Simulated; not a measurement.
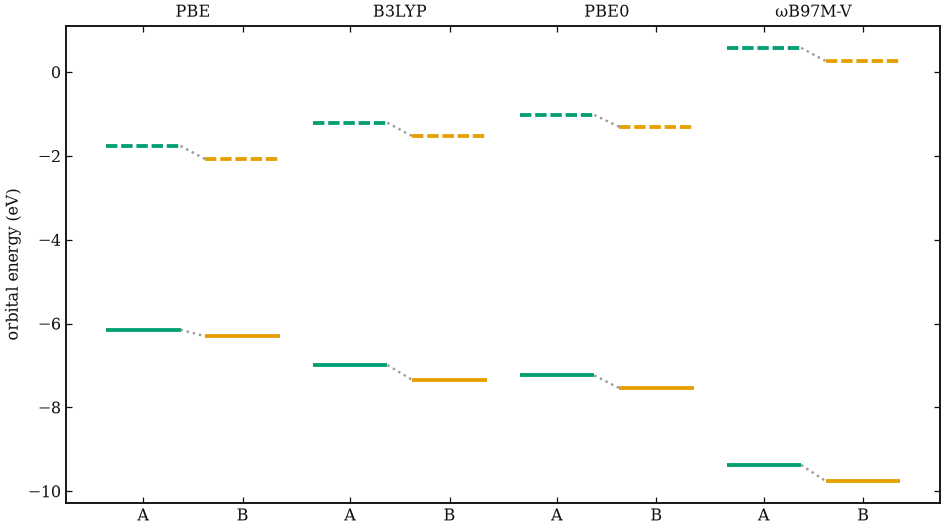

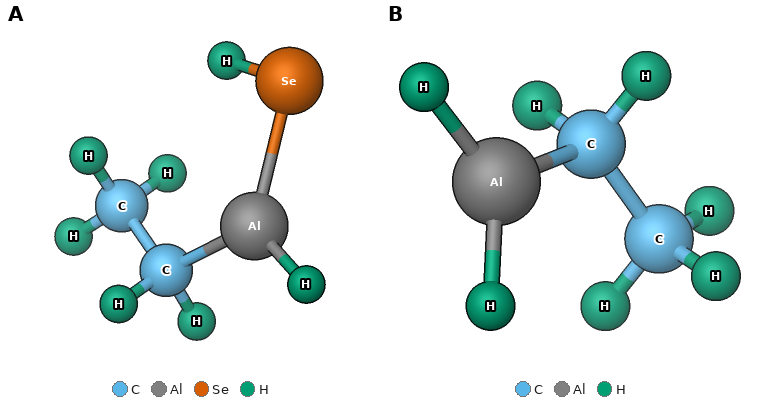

One change: A, C₂H₇AlSe (SMILES C[CH2][AlH][SeH]), becomes B, C₂H₇Al (SMILES C[CH2][AlH2]). SeH on Al is replaced by H. HOMO (solid) and LUMO (dashed) computed in def2-TZVPP at PBE0-D4/def2-TZVP geometries, both minima by their frequencies, gas phase. Empty levels above zero depend strongly on the basis.

### What does the change do to HOMO and LUMO?

PBE: the HOMO falls by 0.16 eV, the LUMO falls by 0.32 eV, and the separation goes from 4.38 to 4.22 eV. B3LYP: the HOMO falls by 0.36 eV, the LUMO falls by 0.32 eV, and the separation goes from 5.78 to 5.81 eV. PBE0: the HOMO falls by 0.30 eV, the LUMO falls by 0.28 eV, and the separation goes from 6.21 to 6.24 eV. ωB97M-V: the HOMO falls by 0.39 eV, the LUMO falls by 0.32 eV, and the separation goes from 9.95 to 10.02 eV.

### Do the functionals agree on the effect?

They agree on the direction for both levels; the HOMO shift lies between −0.39 and −0.16 eV and the LUMO shift between −0.32 and −0.28 eV, while the separations themselves differ by up to 5.8 eV between functionals.

Known limits of this run: one conformer of each flexible molecule.
